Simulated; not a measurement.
# Run report: NiF$_{3}$, geometry relaxation

System: NiF$_{3}$, multiplicity 4, SMILES [F][Ni]([F])[F].
Method: UKS PBE0-D4/def2-TZVPP.

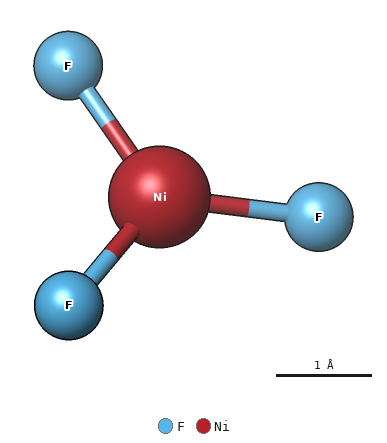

Figure 1. The structure as given in the input (ball-and-stick view, seen at a tilt). Sticks mark near contacts.

Input
```yaml
crystal:
  periodic: [false, false, false]
  atoms:
    - { symbol: F, position_ang: [-0.12796618, 1.77156342, 0.255326] }
    - { symbol: Ni, position_ang: [-0.00420633, 0.06054954, 0.00868264] }
    - { symbol: F, position_ang: [1.47407868, -0.86253482, 0.19490053] }
    - { symbol: F, position_ang: [-1.34241617, -0.97034814, -0.45902917] }
magnetization:
  spin_polarized: true
  initial_magnetization: 3
basis:
  gaussian: { orbitals: def2-TZVPP }
hamiltonian:
  xc: pbe0
  dispersion: d4
relax:
  f_tol: 0.002
  max_steps: 150
```

Hardware: 4 threads of Intel Xeon (Sapphire Rapids), 64 GiB of memory available, shared host.

Command:
```bash
dft run input.yaml --threads 4 --pin off --max-ram 10240MiB --backend cpu --events-out ev --progress --plain --runs-dir out
```

Log
```
The last accepted step is kept in [file] (removed where the run ends without a failure and the disk answers)
Engine: dft, x86_64-unknown-linux-gnu
Functional definition: PBE0
  parameter a = 0.25
  parameter kappa = 0.804
  parameter beta = 0.06672455060314922
  exchange = (1 - a)*pbe_x(kappa = kappa, mu = beta*pi^2/3) + a*exact_x
  correlation = pbe_c(beta = beta)
1028 factors; their error is unknown
mean field evaluation 1: about -49178.1839 eV, gradient 4.6e1 eV
mean field evaluation 2: about -49105.2580 eV, gradient 1.8e2 eV
mean field evaluation 4: about -49183.3597 eV, gradient 8.7e0 eV
mean field evaluation 8: about -49183.6134 eV, gradient 6.2e-1 eV
mean field evaluation 16: about -49183.7543 eV, gradient 3.2e-3 eV
mean field evaluation 32: about -49183.7796 eV, gradient 2.0e-2 eV
mean field evaluation 64: about -49183.7395 eV, gradient 2.5e-1 eV
mean field evaluation 96: about -49183.7621 eV, gradient 1.4e0 eV
mean field -49183.77964463 eV, -1807.4705639768 hartree, gradient 3.2e-6 eV, S^2 3.758434; 12 other end points of the search recorded, 0 dependent functions left out
the calculation of the forces begins
reference -49183.77966620 eV, -1807.4705647697 hartree; 29, 26 occupied and 128, 131 virtual orbitals, 1028 factors
relax step   1: F+E_penalty+E_count = -49183.82157389 eV  Δ(F+E_penalty+E_count) = +0.000e0 eV  max|allowed force component| = 6.087e-1 eV/Å  Δτ_max = 0.0000 Å  (569 SCF iters, accepted)
these checks for a lower state are left out or cut short: starts, cluster_reference, orbital_swaps, neighbouring_geometries, increment
1028 factors; their error is unknown
mean field -49183.67800416 eV, -1807.4668287587 hartree, gradient 4.4e-6 eV, S^2 3.759166; 0 other end points of the search recorded, 0 dependent functions left out
the calculation of the forces begins
reference -49183.67802552 eV, -1807.4668295435 hartree; 29, 26 occupied and 128, 131 virtual orbitals, 1028 factors
relax step   2: F+E_penalty+E_count = -49183.72005913 eV  Δ(F+E_penalty+E_count) = +1.015e-1 eV  max|allowed force component| = 1.035e0 eV/Å  Δτ_max = 0.1950 Å  (94 SCF iters, rejected (line search))
these checks for a lower state are left out or cut short: starts, cluster_reference, orbital_swaps, neighbouring_geometries, increment
1028 factors; their error is unknown
mean field evaluation 128: about -49183.7629 eV, gradient 5.2e-8 eV
mean field -49183.76294996 eV, -1807.4699504591 hartree, gradient 6.9e-8 eV, S^2 3.758545; 0 other end points of the search recorded, 0 dependent functions left out
the calculation of the forces begins
reference -49183.76297154 eV, -1807.4699512520 hartree; 29, 26 occupied and 128, 131 virtual orbitals, 1028 factors
relax step   3: F+E_penalty+E_count = -49183.80491627 eV  Δ(F+E_penalty+E_count) = +1.666e-2 eV  max|allowed force component| = 6.366e-1 eV/Å  Δτ_max = 0.0948 Å  (154 SCF iters, rejected (line search))
these checks for a lower state are left out or cut short: starts, cluster_reference, orbital_swaps, neighbouring_geometries, increment
1028 factors; their error is unknown
mean field -49183.80424238 eV, -1807.4714679277 hartree, gradient 8.5e-8 eV, S^2 3.757886; 0 other end points of the search recorded, 0 dependent functions left out
the calculation of the forces begins
reference -49183.80426428 eV, -1807.4714687323 hartree; 29, 26 occupied and 128, 131 virtual orbitals, 1028 factors
relax step   4: F+E_penalty+E_count = -49183.84624315 eV  Δ(F+E_penalty+E_count) = -2.467e-2 eV  max|allowed force component| = 4.951e-1 eV/Å  Δτ_max = 0.0474 Å  (163 SCF iters, accepted)
these checks for a lower state are left out or cut short: starts, cluster_reference, orbital_swaps, neighbouring_geometries, increment
1028 factors; their error is unknown
mean field evaluation 160: about -49183.8189 eV, gradient 2.7e-5 eV
mean field -49183.81886357 eV, -1807.4720052463 hartree, gradient 3.2e-9 eV, S^2 3.757472; 0 other end points of the search recorded, 0 dependent functions left out
the calculation of the forces begins
reference -49183.81888576 eV, -1807.4720060617 hartree; 29, 26 occupied and 128, 131 virtual orbitals, 1028 factors
relax step   5: F+E_penalty+E_count = -49183.86098975 eV  Δ(F+E_penalty+E_count) = -1.475e-2 eV  max|allowed force component| = 2.780e-1 eV/Å  Δτ_max = 0.0322 Å  (199 SCF iters, accepted)
these checks for a lower state are left out or cut short: starts, cluster_reference, orbital_swaps, neighbouring_geometries, increment
1028 factors; their error is unknown
mean field evaluation 192: about -49183.8233 eV, gradient 6.3e-8 eV
mean field -49183.82333710 eV, -1807.4721696456 hartree, gradient 5.3e-8 eV, S^2 3.757790; 0 other end points of the search recorded, 0 dependent functions left out
the calculation of the forces begins
reference -49183.82335924 eV, -1807.4721704592 hartree; 29, 26 occupied and 128, 131 virtual orbitals, 1028 factors
relax step   6: F+E_penalty+E_count = -49183.86556984 eV  Δ(F+E_penalty+E_count) = -4.580e-3 eV  max|allowed force component| = 4.862e-2 eV/Å  Δτ_max = 0.0175 Å  (161 SCF iters, accepted)
these checks for a lower state are left out or cut short: starts, cluster_reference, orbital_swaps, neighbouring_geometries, increment
1028 factors; their error is unknown
mean field -49183.82358799 eV, -1807.4721788656 hartree, gradient 5.1e-7 eV, S^2 3.757908; 0 other end points of the search recorded, 0 dependent functions left out
the calculation of the forces begins
reference -49183.82361010 eV, -1807.4721796783 hartree; 29, 26 occupied and 128, 131 virtual orbitals, 1028 factors
relax step   7: F+E_penalty+E_count = -49183.86584818 eV  Δ(F+E_penalty+E_count) = -2.783e-4 eV  max|allowed force component| = 1.282e-2 eV/Å  Δτ_max = 0.0059 Å  (145 SCF iters, accepted)
these checks for a lower state are left out or cut short: starts, cluster_reference, orbital_swaps, neighbouring_geometries, increment
1028 factors; their error is unknown
mean field -49183.82359591 eV, -1807.4721791567 hartree, gradient 4.9e-8 eV, S^2 3.757928; 0 other end points of the search recorded, 0 dependent functions left out
the calculation of the forces begins
reference -49183.82361802 eV, -1807.4721799691 hartree; 29, 26 occupied and 128, 131 virtual orbitals, 1028 factors
relax step   8: F+E_penalty+E_count = -49183.86585856 eV  Δ(F+E_penalty+E_count) = -1.039e-5 eV  max|allowed force component| = 1.934e-2 eV/Å  Δτ_max = 0.0013 Å  (145 SCF iters, accepted)
these checks for a lower state are left out or cut short: starts, cluster_reference, orbital_swaps, neighbouring_geometries, increment
1028 factors; their error is unknown
mean field evaluation 224: about -49183.6892 eV, gradient 1.8e-1 eV
mean field -49183.82359113 eV, -1807.4721789808 hartree, gradient 3.3e-8 eV, S^2 3.757966; 0 other end points of the search recorded, 0 dependent functions left out
the calculation of the forces begins
reference -49183.82361322 eV, -1807.4721797928 hartree; 29, 26 occupied and 128, 131 virtual orbitals, 1028 factors
relax step   9: F+E_penalty+E_count = -49183.86585590 eV  Δ(F+E_penalty+E_count) = +2.669e-6 eV  max|allowed force component| = 1.392e-2 eV/Å  Δτ_max = 0.0028 Å  (146 SCF iters, rejected (line search))
these checks for a lower state are left out or cut short: starts, cluster_reference, orbital_swaps, neighbouring_geometries, increment
1028 factors; their error is unknown
mean field evaluation 256: about -49183.8236 eV, gradient 4.7e-8 eV
mean field -49183.82360951 eV, -1807.4721796565 hartree, gradient 4.7e-8 eV, S^2 3.757941; 0 other end points of the search recorded, 0 dependent functions left out
the calculation of the forces begins
reference -49183.82363161 eV, -1807.4721804687 hartree; 29, 26 occupied and 128, 131 virtual orbitals, 1028 factors
relax step  10: F+E_penalty+E_count = -49183.86587071 eV  Δ(F+E_penalty+E_count) = -1.215e-5 eV  max|allowed force component| = 1.170e-2 eV/Å  Δτ_max = 0.0014 Å  (138 SCF iters, accepted)
these checks for a lower state are left out or cut short: starts, cluster_reference, orbital_swaps, neighbouring_geometries, increment
1028 factors; their error is unknown
mean field -49183.82361215 eV, -1807.4721797534 hartree, gradient 6.2e-8 eV, S^2 3.757939; 0 other end points of the search recorded, 0 dependent functions left out
the calculation of the forces begins
reference -49183.82363425 eV, -1807.4721805656 hartree; 29, 26 occupied and 128, 131 virtual orbitals, 1028 factors
relax step  11: F+E_penalty+E_count = -49183.86587310 eV  Δ(F+E_penalty+E_count) = -2.386e-6 eV  max|allowed force component| = 1.891e-3 eV/Å  Δτ_max = 0.0004 Å  (135 SCF iters, accepted)
1028 factors; their error is unknown
mean field evaluation 288: about -49183.7945 eV, gradient 1.9e-3 eV
mean field evaluation 320: about -49183.7305 eV, gradient 6.0e0 eV
```

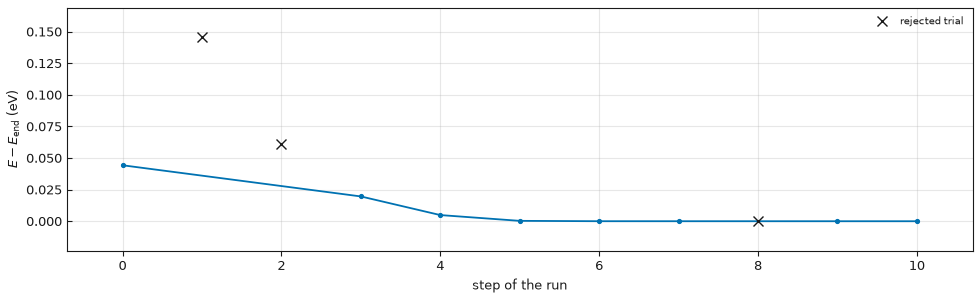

Figure 2. Progress of the relaxation, step by step (the first geometry is step 0 here and step 1 in the log).

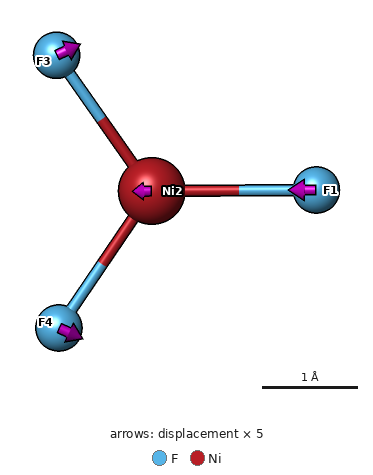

Figure 3. The starting structure with the displacements as pink arrows, magnified 5 times (ball-and-stick view, seen at a tilt). The two geometries are laid on each other by the best rigid fit. F1 moves most after the best rigid fit: 0.062 Å. By element the largest moves are F 0.062 Å, Ni 0.043 Å. Distances before and after: Ni2–F3 1.753 → 1.722 Å, F1–Ni2 1.733 → 1.714 Å. Among the angles that change: F3–Ni2–F4 111.3° → 117.4°, F1–Ni2–F3 124.4° → 121.3°. After 10 geometry steps the energy has fallen by 0.044 eV. The largest force component goes from 0.61 to 0.0019 eV/Å. The line search rejected the trial steps at points 1, 2, 8 (counted from 0) and went back. (Atoms are counted from 1 in the order of the input.)

```
mean field -49183.82361215 eV, -1807.4721797534 hartree, gradient 6.2e-8 eV, S^2 3.757939; 7 other end points of the search recorded, 0 dependent functions left out
the calculation of the forces begins
reference -49183.82363425 eV, -1807.4721805656 hartree; 29, 26 occupied and 128, 131 virtual orbitals, 1028 factors
Total energy: -49183.86589520 eV, -1807.4737336269 hartree
Atom 0 at    -0.123773     1.710231     0.248577 Å, force     0.000150    -0.001872    -0.000206 eV/Å
Atom 1 at    -0.000547     0.018698    -0.000930 Å, force    -0.000215     0.001891     0.000065 eV/Å
Atom 2 at     1.494005    -0.809855     0.208650 Å, force     0.000036    -0.000021     0.000070 eV/Å
Atom 3 at    -1.370196    -0.919843    -0.456417 Å, force     0.000029     0.000002     0.000071 eV/Å
Dipole moment:    -0.001628     0.044936     0.000515 e Å
```

Trajectory as extended XYZ (Å, eV, eV/Å), 11 frames, from step=1 to step=11
```
4
Properties=species:S:1:pos:R:3:forces:R:3 step=1 energy=-49183.82157
F    -0.1280    1.7716    0.2553    0.0419  -0.5993  -0.0778
Ni   -0.0042    0.0605    0.0087    0.0409  -0.5098  -0.0969
F     1.4741   -0.8625    0.1949   -0.6087   0.5331  -0.0443
F    -1.3424   -0.9703   -0.4590    0.5259   0.5760   0.2190
4
Properties=species:S:1:pos:R:3:forces:R:3 step=2 energy=-49183.72006 accepted=F
F    -0.1417    1.7387    0.3203    0.1433  -0.7731  -0.4858
Ni    0.0390    0.0794   -0.1805   -0.2282  -0.3512   1.0351
F     1.4599   -0.8555    0.2571   -0.5695   0.5389  -0.4167
F    -1.3576   -0.9634   -0.3971    0.6543   0.5854  -0.1326
4
Properties=species:S:1:pos:R:3:forces:R:3 step=3 energy=-49183.80492 accepted=F
F    -0.1345    1.7535    0.2869    0.0856  -0.6366  -0.2602
Ni    0.0170    0.0646   -0.0837   -0.0899  -0.4118   0.4499
F     1.4758   -0.8551    0.2274   -0.5715   0.5024  -0.2280
F    -1.3589   -0.9637   -0.4308    0.5757   0.5460   0.0383
4
Properties=species:S:1:pos:R:3:forces:R:3 step=4 energy=-49183.84624
F    -0.1269    1.7365    0.2571    0.0376  -0.4335  -0.0885
Ni    0.0017    0.0315   -0.0126    0.0007  -0.2787   0.0404
F     1.5029   -0.8291    0.2122   -0.4951   0.3380  -0.0864
F    -1.3783   -0.9396   -0.4568    0.4567   0.3742   0.1345
4
Properties=species:S:1:pos:R:3:forces:R:3 step=5 energy=-49183.86099
F    -0.1237    1.7091    0.2489    0.0210  -0.2780  -0.0443
Ni    0.0005    0.0032   -0.0031   -0.0079   0.0826   0.0237
F     1.5174   -0.8006    0.2151   -0.2116   0.0900  -0.0373
F    -1.3947   -0.9125   -0.4611    0.1985   0.1054   0.0579
4
Properties=species:S:1:pos:R:3:forces:R:3 step=6 energy=-49183.86557
F    -0.1235    1.7079    0.2476    0.0029  -0.0486  -0.0044
Ni   -0.0007    0.0131    0.0007    0.0010   0.0162  -0.0054
F     1.5015   -0.8056    0.2101   -0.0485   0.0146  -0.0059
F    -1.3778   -0.9162   -0.4585    0.0446   0.0179   0.0157
4
Properties=species:S:1:pos:R:3:forces:R:3 step=7 energy=-49183.86585
F    -0.1237    1.7083    0.2485   -0.0007   0.0128   0.0012
Ni   -0.0003    0.0171   -0.0016    0.0004  -0.0096   0.0007
F     1.4962   -0.8080    0.2096   -0.0067  -0.0018  -0.0025
F    -1.3727   -0.9182   -0.4566    0.0070  -0.0014   0.0006
4
Properties=species:S:1:pos:R:3:forces:R:3 step=8 energy=-49183.86586
F    -0.1237    1.7088    0.2483   -0.0015   0.0193   0.0033
Ni   -0.0005    0.0179   -0.0008    0.0016  -0.0169  -0.0037
F     1.4952   -0.8087    0.2090   -0.0044  -0.0013  -0.0008
F    -1.3715   -0.9188   -0.4566    0.0042  -0.0011   0.0012
4
Properties=species:S:1:pos:R:3:forces:R:3 step=9 energy=-49183.86586 accepted=F
F    -0.1239    1.7100    0.2493   -0.0003   0.0137  -0.0009
Ni   -0.0001    0.0197   -0.0029   -0.0010  -0.0139   0.0064
F     1.4932   -0.8103    0.2091    0.0020   0.0002  -0.0024
F    -1.3696   -0.9202   -0.4556   -0.0008   0.0000  -0.0031
4
Properties=species:S:1:pos:R:3:forces:R:3 step=10 energy=-49183.86587
F    -0.1238    1.7098    0.2486   -0.0005   0.0082   0.0012
Ni   -0.0005    0.0187   -0.0010    0.0009  -0.0117  -0.0016
F     1.4943   -0.8097    0.2088   -0.0043   0.0016  -0.0008
F    -1.3705   -0.9197   -0.4564    0.0040   0.0019   0.0012
4
Properties=species:S:1:pos:R:3:forces:R:3 step=11 energy=-49183.86587
F    -0.1238    1.7102    0.2486    0.0001  -0.0019  -0.0002
Ni   -0.0005    0.0187   -0.0009   -0.0002   0.0019   0.0001
F     1.4940   -0.8099    0.2087    0.0000   0.0000   0.0001
F    -1.3702   -0.9198   -0.4564    0.0000   0.0000   0.0001
```

Results in brief

| quantity | value |
| --- | --- |
| outcome | converged |
| total energy | −49183.8659 eV |
| mean-field energy | −49183.8236 eV |
| ⟨S²⟩ | 3.758 |
| SCF solution under orbital rotations | stable |
| largest force (length of the vector) at the end | 0.002 eV/Å |
| wall time | 1.8 min (CPU time 7 min) |
| peak memory | 0.7 GiB |
